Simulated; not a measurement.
# Al(100): dipole of the cell against applied field, fitted and tested on a withheld row

System: Al(100), 6 Al in the cell. Cell as run: a = 2.864, b = 2.864, c = 28.125 Å, angles 90.0, 90.0, 90.0°, 6 atoms. From the study “How Al(100) screens a field”.

Method: plane-wave DFT, r2SCAN, built-in PAW; screening of a field by a metal slab. The program's warnings: bands taken in, vacuum below Fermi and xc potential rough in thin density. The atoms are held at bulk positions with the tabulated experimental lattice constant.

Results; the value marked ? is withheld:

| applied field (V/Å) | dipole of the cell (e·Å) |
| --- | --- |
| -0.2 | -0.1216 |
| -0.1 | -0.0608 |
| -0.05 | -0.0304 |
| 0 | 0.0000 |
| 0.05 | ? |
| 0.1 | 0.0608 |
| 0.2 | 0.1216 |
| 0.4 | 0.2432 |

**Question.** Fit the rows given and predict the dipole of the cell at applied field = 0.05 V/Å.

**Law.** In a weak field the induced dipole is proportional to the field, so the points should lie on a straight line whose intercept is the permanent dipole. In symbols, p = c0 + c1 F, with dipole of the cell in e·Å.

**Fit.** Least squares on 7 rows: the means are 0.05 for F and 0.0304 for the value; the sums about the means are Sxx = 0.245 and Sxy = 0.14896. So c1 = Sxy/Sxx = 0.608 and c0 = 0.0304 − c1 × 0.05 = 0.

| applied field (V/Å) | computed | fit | computed − fit |
| --- | --- | --- | --- |
| -0.2 | -0.1216 | -0.12160 | 0.00000 |
| -0.1 | -0.0608 | -0.06080 | 0.00000 |
| -0.05 | -0.0304 | -0.03040 | 0.00000 |
| 0 | 0.0000 | 0.00000 | 0.00000 |
| 0.1 | 0.0608 | 0.06080 | 0.00000 |
| 0.2 | 0.1216 | 0.12160 | 0.00000 |
| 0.4 | 0.2432 | 0.24320 | 0.00000 |

The slope, 0.608 e Å²/V, is the response of the cell; times 14.40 eV Å it is a polarisability volume α of 8.75 Å³. Over the cell's area of 8.201 Å², 4πα/A = 13.4 Å, which in a slab model is d (1 − 1/ε).

**Prediction.** At applied field = 0.05 V/Å the law predicts 0.03040 e·Å. The computed value is 0.0304 e·Å, within one unit of its last digit of the prediction. The row lies between fitted rows, so this is an interpolation. The miss is of the size of the rounding of the printed values.

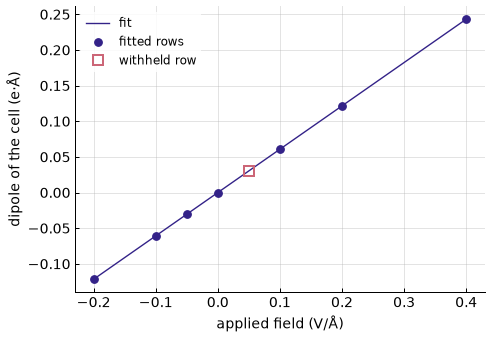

The rows, the fitted law and the withheld row.

Measured cost of this study's runs, whether or not they are used above (SCF, r2SCAN, Al, 6 atoms, k-mesh 18×18×1, cutoff 500 eV): 8 runs, 13 to 16 s each, on 2 threads of Intel Xeon 6975P-C (Granite Rapids), shared host.

[Hosts, paths, dates, database ids (printed as entryN), source tags and the programs' standing remarks are cut or masked in the printed files.]

[Maps of the electrostatic potential energy from the program leave out the sawtooth potential of an applied field or a dipole correction, so their vacuum need not be flat; planar profiles and work functions include it.]
